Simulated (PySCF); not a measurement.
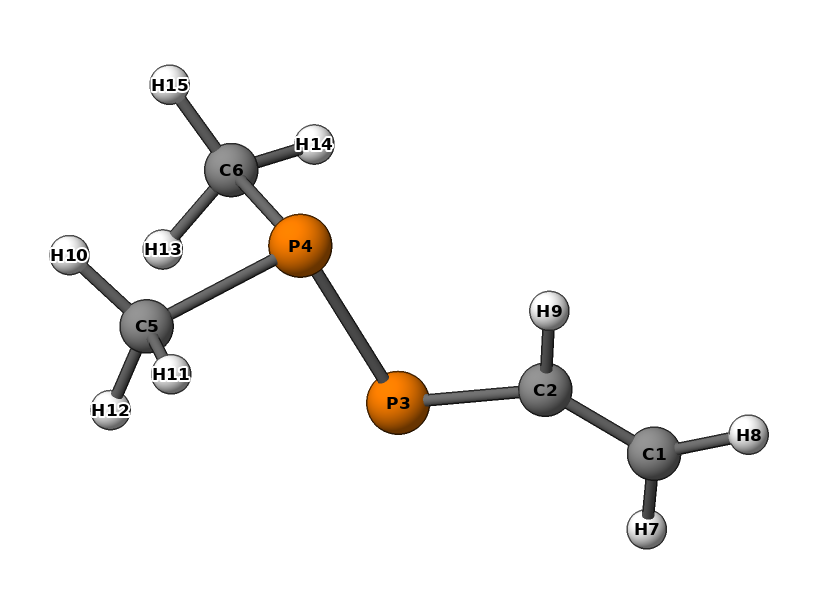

The questions are on isotropic NMR shieldings of the P atoms. State: charge −1, singlet. Geometry: a distorted geometry made from a computed GFN2-xTB structure, not a minimum. Level of theory: GIAO PBE0/pcSseg-1 NMR shielding, non-relativistic, gas phase (PySCF 2.14.0).

List the isotropic NMR shieldings of the P atoms.

```json
{"atom": "P3", "σ (ppm)": "313.9"}
{"atom": "P4", "σ (ppm)": "328.1"}
```

Time and hardware: the PBE0/pcSseg-1 NMR shielding run behind this (15 atoms in its input) took 50 s of wall time on one thread (processor not recorded).
